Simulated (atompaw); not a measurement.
**Run report: Ar, pseudopotential generation**

- system: argon (Ar, Z = 18), core [Ne], reference valence 3s2 3p6, valence charge 8.
- method: PAW (atompaw) potential, PBE, scalar-relativistic, made with atompaw 4.2.0.5

## The input
```
Ar 18
GGA-PBE scalarrelativistic loggrid 1500 logderivrange -4 5 226
3 3 0 0 0 0
0 0 0
c
c
v
c
v
2
1.15 0.90 0.90 0.85
y
-0.8
n
y
1.2
n
y
0.2
y
0.65
n
custom rrkj gramschmidtortho sinc
bessel
1.15
1.15
0.95
1.15
0.90
0.90
```

The lines that ask for output files, and the closing END, are left off the end of the input.

Hardware: 1 CPU thread, shared host.

Command:
```bash
atompaw < Ar.input > Ar.log
```

## Output
```
 Completed calculations for Ar (AE)

 Exchange-correlation type: GGA, Perdew-Burke-Ernzerhof

 Radial integration grid is logarithmic
 r0 =   4.4816477E-04 h =   8.0669659E-03   n =      1500 rmax =   8.0000000E+01

 Scalar relativistic calculation

 AEatom converged in  32 iterations
   nz     =  18.00
   delta  =       9.167536679170E-17

 All Electron Orbital energies:
  n  l      occupancy      energy
  1  0      2.0000000E+00 -2.2934201E+02
  2  0      2.0000000E+00 -2.1828401E+01
  3  0      2.0000000E+00 -1.7850570E+00
  2  1      6.0000000E+00 -1.6896306E+01
  3  1      6.0000000E+00 -7.5482734E-01

 Total energy
   Total                    :    -1058.45974942553039

 ---
 Completed calculations for Ar (SC)

 Exchange-correlation type: GGA, Perdew-Burke-Ernzerhof

 Radial integration grid is logarithmic
 r0 =   4.4816477E-04 h =   8.0669659E-03   n =      1500 rmax =   8.0000000E+01

 Scalar relativistic calculation

 SCatom converged in   3 iterations
   nz     =  18.00
   delta  =       6.029616136051E-17

 Valence Electron Orbital energies:
  n  l      occupancy      energy
   3  0      2.0000000E+00 -1.7850570E+00
   3  1      6.0000000E+00 -7.5482734E-01

 Total energy
   Total                    :    -1058.45974942397265
   Valence                  :      -95.08094913766111

 PAW parameters:
       lmax =            2
         rc =    1.1577611927967197
        irc =          975
   rc_shape =   0.90149769172880789
    rc_vloc =   0.90149769172880789
    rc_core =   0.85197726346401059
   Vloc: truncated form - Vps(r)=A.sin(qr)/r for r<rc
   Projector type: RRKJ pseudization + Gram-Schmidt ortho.
   Sinc^2 compensation charge shape zeroed at   9.0150E-01

 Number of basis functions     6
 No.   n  nodes  l      Energy         Cp coeff         Occ
  1    3    2    0   -0.1785057E+01  0.1000000E+01  0.2000000E+01
  2  999    3    0   -0.8000000E+00  0.9306048E-03  0.0000000E+00
  3    3    1    1   -0.7548273E+00  0.1000000E+01  0.6000000E+01
  4  999    2    1    0.1200000E+01 -0.1218071E+00  0.0000000E+00
  5  999    0    2    0.2000000E+00  0.1000000E+01  0.0000000E+00
  6  999    1    2    0.6500000E+00 -0.5614202E-04  0.0000000E+00

 Eigenvalues of overlap operator (in the basis of projectors):
    1        1.35685086E+00
    2        1.60524402E+00
    3        1.97431565E+00
    4        2.75567953E+00
    5        3.00576083E+00
    6        3.04160755E+01

 Orbital leakage outside PAW augmentation regions
   orb  is_core?  %out_of_sphere
   1 0    T           0.00
   2 0    T           0.16
   3 0    F          64.98
   2 1    T           0.21
   3 1    F          74.89

 Summary of PAW energies
   Total valence energy     :    -95.08098408674681
   Smooth energy            :     81.41312981923329
   One center               :   -176.49411390598010
   Smooth kinetic           :     14.84007371938167
   Vloc energy              :      2.02397342762864
   Smooth exch-corr         :    -10.58825290576149
   One-center xc            :    -51.04197719072000
```

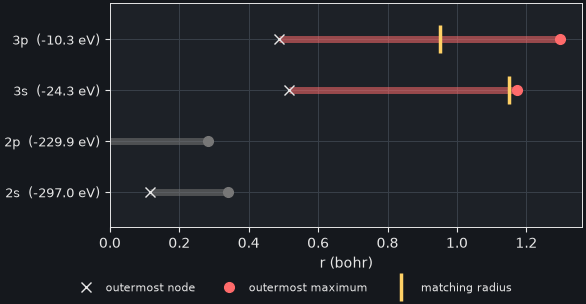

*Outer shells of the all-electron reference atom: each bar runs from the outermost node (or the nucleus) to the outermost maximum of u(r); the tick is the radius chosen for the pseudo-wave. Shells without a tick have no pseudo-wave of their own. Levels, nodes and maxima are from ld1.x, scalar-relativistic.*

- Radii against the shells: 3s: 1.15 bohr, between node and maximum; 3p: 0.95 bohr, between node and maximum.

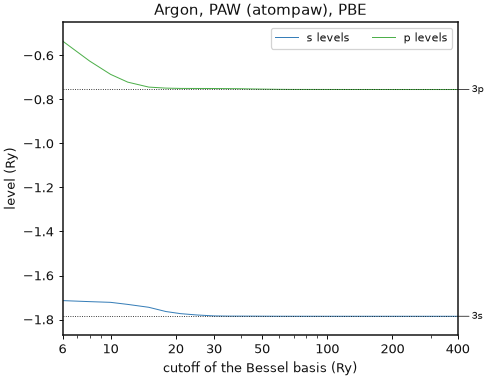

*The pseudo-atom Hamiltonian at the reference potential is diagonalised in spherical Bessel functions (20 bohr box) up to the cutoff. Curves: the lowest levels of each channel that holds a bound state. Dotted lines: the all-electron valence levels.*

- Ghost states: no ghost state below the valence levels in the s, p, d, f channels. The curves of the valence states settle on the dotted lines.
- All-electron valence levels: 3s: -1.79 Ry; 3p: -0.75 Ry.

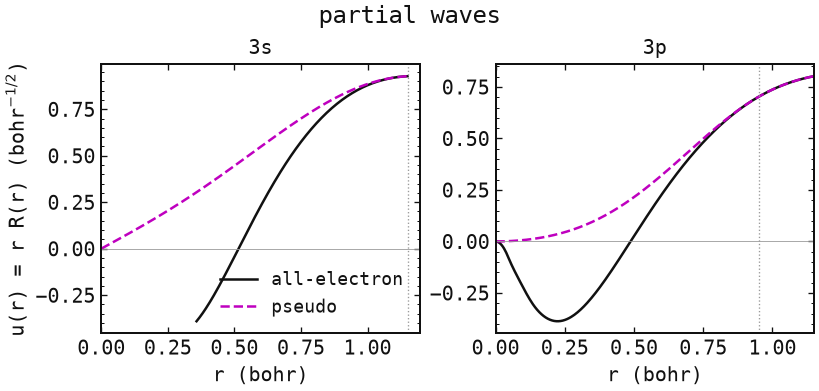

*Partial waves u(r) = r R(r), all-electron (solid) and pseudo (dashed). Dotted lines mark the matching radii. The innermost oscillations of some all-electron curves aren't drawn.*

Pseudo-waves: 3s has no node; 3p has no node.

## Summary

- outcome: generated
- cutoffs needed: 55 Ry and 100 Ry (the cutoffs, on a coarse ladder, from which the occupation-weighted sum of valence levels, in a spherical-Bessel basis at the reference potential, stays within 10 and 1 mRy of its value at 400 Ry); ghost states and empty shells don't enter this sum
- ghost test: no ghost state below the valence levels in the s, p, d, f channels (spherical-Bessel basis up to 400 Ry, 20 bohr box)
- lowest eigenvalue of the overlap operator S in a Bessel basis (separate test): 0.095 (p channel)
- overlap eigenvalues printed by atompaw (projector basis): 1.36, 1.61, 1.97, 2.76, 3.01, 30.4
- share of each valence orbital outside the PAW sphere: 3s 65 %, 3p 75 %
- range over which the phases arctan(r u′/u) at the test radius agree within 0.05 rad (a looser test near the poles than one of phase shifts): s: over the whole range computed; p: over the whole range computed; d: over the whole range computed
- valence energy, all-electron and PAW: −95.0809 and −95.0810 Ry
- wall time: 1 s
